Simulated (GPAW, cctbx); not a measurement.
# Bonding in Ba3HfO as X-rays see it

Aim: compute the bonding part of the density of Ba3HfO, find which reflections carry it, and see how it biases an ordinary refinement.

The start was made by putting kin elements into a known structure type; the compound need not exist, or be stable, in this form. All numbers below are calculated.

## Step 1: Find the equilibrium geometry

The density hangs on the geometry, so cell and atoms are relaxed first, with the symmetry held. The cutoff is set higher than for the density because stress converges slowly with plane waves.

Settings: GPAW 26.7.0, PBE, 900 eV, 4×4×4 k-points, Fermi–Dirac width 0.1 eV, BFGS to 0.03 eV/Å.

```text
cell
1.0
     5.305000000    0.000000000    0.000000000
     0.000000000    5.305000000    0.000000000
     0.000000000    0.000000000    5.305000000
Hf Ba O
1 3 1
Direct
0.000000000 0.000000000 0.000000000
0.500000000 0.500000000 0.000000000
0.500000000 0.000000000 0.500000000
0.000000000 0.500000000 0.500000000
0.500000000 0.500000000 0.500000000
```

```console
$ OMP_NUM_THREADS=1 mpirun -n 4 gpaw python run.py > gpaw.log
```

```text
BFGS:    0      -20.387500        0.819609
BFGS:    1      -20.415361        0.765425
BFGS:    2      -20.614942        0.137049
BFGS:    3      -20.622333        0.012549
cell  5.5153 5.5153 5.5153  90.00 90.00 90.00
volume 167.772 A^3, largest force 0.000 eV/A, largest stress 0.06 GPa
```

The cell moved far, while the k-mesh and basis were chosen for the start, so the final shape may be somewhat biased.

After 3 steps the volume has changed by +12.4 % and the energy by -0.235 eV; the largest stress left is 0.06 GPa. It took 80 s on 4 cores of Intel(R) Xeon(R) Platinum 8488C (Sapphire Rapids) (shared host), peak memory 1.2 GiB.

Relaxed structure: Pm-3m (no. 221), a = 5.5153 Å, b = 5.5153 Å, c = 5.5153 Å, α = 90.00°, β = 90.00°, γ = 90.00°.

| atom | mult. | x | y | z |
| --- | --- | --- | --- | --- |
| Hf1 | 1 | 0 | 0 | 0 |
| Ba1 | 3 | 1/2 | 1/2 | 0 |
| O1 | 1 | 1/2 | 1/2 | 1/2 |

## Step 2: Density and charge transfer

X-rays see the whole electron density, so the PAW density is rebuilt with its core regions. Subtracting spherical free atoms from the same code cancels the cores and leaves the deformation density Δρ, the part due to bonding.

Settings: PBE, 550 eV, 4×4×4 k-points, Fermi–Dirac width 0.1 eV; primitive cell of 5 atoms.

```console
$ OMP_NUM_THREADS=1 mpirun -n 4 gpaw python run.py > gpaw.log
```

```text
|iter:   1|       0s |  -22.587817 | +0.36 |       |
|iter:   2|       1s |  -22.107976 | -0.92 | -1.09 |
|iter:   3|       2s |  -20.425456 | -0.75 | -1.16 |
...
|iter:  10|       7s |  -20.284551c| -6.48 | -4.00c|
|iter:  11|       8s |  -20.284541c| -7.08 | -4.59c|
|iter:  12|       9s |  -20.284544c| -7.83c| -5.21c|
```

```text
grid (60, 60, 60)  electrons 248.000  moved by bonding 0.988 e
deformation density beyond 0.5 A of the nuclei: max 0.151, min -0.046 e/A^3
atom        x       y       z   Voronoi charge  moment
Hf1    0.0000  0.0000  0.0000      0.165       0.00
Ba2    0.5000  0.5000  0.0000      0.101       0.00
Ba3    0.5000  0.0000  0.5000      0.101       0.00
Ba4    0.0000  0.5000  0.5000      0.101       0.00
O 5    0.5000  0.5000  0.5000     -0.469       0.00
mean inner potential of superposed free atoms 18.885 V
total magnetic moment 0.000 muB
```

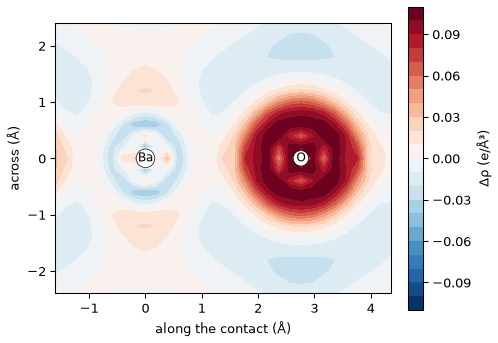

Deformation density in a plane through the shortest contact of the Ba atom at the origin; red gains electrons, blue loses them.

O gains most (-0.47 e) and Hf loses most (+0.17 e); O is the most electronegative element, but the order of the others doesn't follow electronegativity. Such charges fall far short of formal ones, since overlapping free atoms already put density on their neighbours. Along the shortest contact from the Ba atom at the map's origin, Ba–O at 2.76 Å, Δρ is +0.02 e/Å³ at the midpoint and highest, +0.15, 2.11 Å from Ba (points within 0.5 Å of a nucleus left out): little sits at the middle, as in a polar contact, whose build-up shifts to the more electronegative atom. Point values carry grid noise of about 0.01 e/Å³. The run needed 12 iterations, 19 s.

## Step 3: From the density to structure factors

The Fourier components of Δρ, added to those of the free atoms, give the static X-ray structure factors; the Mott–Bethe relation turns them into the Fourier components V of the potential that fast electrons feel.

```text
static structure factors of the conventional cell: F in electrons, V (Mott-Bethe) in volts
   h  k  l      d  |F| table  |F| free   |F| DFT   change   |V| free  |V| DFT  change %
   0  1  0  5.5153     9.295     9.223     8.756   -0.466     1.016    0.629    -38.1
   0  1  1  3.8999    23.386    23.308    23.562    0.254     0.287    0.182    -36.7
   1  1  1  3.1843   199.615   199.659   199.106   -0.553     8.959    9.112      1.7
   0  2  0  2.7576   205.482   205.409   205.780    0.372     8.849    8.772     -0.9
   0  2  1  2.4665    10.684    10.627    10.243   -0.384     0.437    0.373    -14.6
   1  2  1  2.2516    21.440    21.278    21.469    0.191     0.377    0.351     -7.0
   0  2  2  1.9500   184.922   184.868   184.867   -0.000     6.558    6.558      0.0
   1  2  2  1.8384    11.347    11.198    11.265    0.068     0.295    0.302      2.1
   0  3  0  1.8384    11.347    11.198    11.251    0.054     0.295    0.300      1.7
   0  3  1  1.7441    19.933    19.753    19.839    0.086     0.353    0.346     -2.0
   1  3  1  1.6629   165.628   165.594   165.507   -0.087     5.017    5.024      0.1
   2  2  2  1.5921   170.611   170.549   170.471   -0.078     5.364    5.369      0.1
   0  3  2  1.5297    11.356    11.231    11.280    0.048     0.207    0.210      1.5
   1  3  2  1.4740    18.519    18.400    18.420    0.019     0.332    0.331     -0.3
```

The largest X-ray change is -0.55 e on 111, 0.3 % of |F|. For electrons V goes as (Z − F)/g², so a change of F counts against Z − F, which is small at low angle and wherever the atoms' terms cancel: |V| of 010 moves by -38.1 % (1.02 to 0.63 V) against -5.1 % in |F|. The tabulated Hartree–Fock atoms differ from the free DFT atoms by up to 0.18 e, so the choice of reference atom matters too.

## Step 4: Which functional?

The same geometry is run with other functionals, to see whether the bonding signal is larger than the spread between approximations. Free atoms are LDA for LDA and PBE otherwise; meta-GGAs and hybrids keep PBE cores. Any other changed setting is in the row's label.

```csv
run,ΔF 111 (e),ΔF 010 (e),ΔF 021 (e),q(O) (e),moved (e),time
PBE,-0.553,-0.466,-0.384,-0.469,0.988,19 s
LDA,-0.512,-0.460,-0.364,-0.464,0.938,21 s
r2SCAN,-0.655,-0.455,-0.398,-0.497,1.135,2.1 min
```

At the base's settings ΔF(111) spans -0.655 to -0.512 e, a spread of 26 % of the PBE value; over the three listed reflections the spread is at most 26 %, so the sign holds and the size hangs on the functional. Times are from shared hosts.

## Step 5: Refining ordinary atoms against data with bonding

Routine crystallography fits spherical atoms. To see the bias, intensities are simulated from tabulated atoms plus the DFT change ΔF, so that bonding alone can misfit (11066 reflections of the full sphere, merged to the counts below, to 0.4 Å, 1.5 % proportional noise plus counting noise, assumed isotropic U as listed, Δρ smeared by the mean U) and refined with cctbx over different ranges.

```csv
range,data,R1,GooF,U Hf1 (true 0.0023),U Ba1 (true 0.0026),U O1 (true 0.0048),largest shift (Å),"Δρ max, min (e/Å³)"
all data,329,0.0032,1.03,0.0023,0.0026,0.0048,0.0000,"0.46, -0.21"
"low resolution, d > 0.84",50,0.0034,1.47,0.0024,0.0026,0.0041,0.0000,"0.20, -0.16"
"high order, d < 0.75",261,0.0031,0.93,0.0023,0.0026,0.0049,0.0000,"0.29, -0.20"
"occupancies free, d > 0.7",78,0.0029,1.24,0.0023,0.0026,0.0053,0.0000,"0.17, -0.20"
```

With all data GooF is 1.03, diluted by the many high-angle data; the misfit shows at low resolution; the top residual peak lies 0.96 Å from O and 1.80 Å from Ba. No U is off by more than 3 s.u. at low resolution. Symmetry fixes every coordinate, so the shifts are zero by construction. With Hf1 held at 1 and the scale free, the other occupancies refine to Ba1 1.001(0.001) and O1 1.020(0.009), within three s.u. of full.

## Step 6: Answer

Bonding moves 0.99 e in the primitive cell of Ba3HfO and changes the structure factors of the conventional cell in the table above by at most 0.55 e (111, 0.3 %), and among reflections above 2 % of the strongest by up to 5.1 % (010). The shortest bond, Ba–O, has Δρ = +0.02 e/Å³ at its midpoint, low for a shared bond; with the charge transfer this is a polar contact. At the base's settings ΔF(111) spans -0.655 to -0.512 e, a spread of 26 % of the PBE value; over the three listed reflections the spread is at most 26 %, so the sign holds and the size hangs on the functional. With all data GooF is 1.03, diluted by the many high-angle data. Limits: static density, frozen cores, no spin–orbit coupling.

[Outputs are excerpts: Python notices, other lines and further rows are left out; steps that failed or that the build refused (PBEsol, TPSS) are not shown.]

[Logs are printed without paths, hosts, clocks, repeated set-up lines and the standing remarks that a program may print on its own settings, such as how far it seeks lower states.]
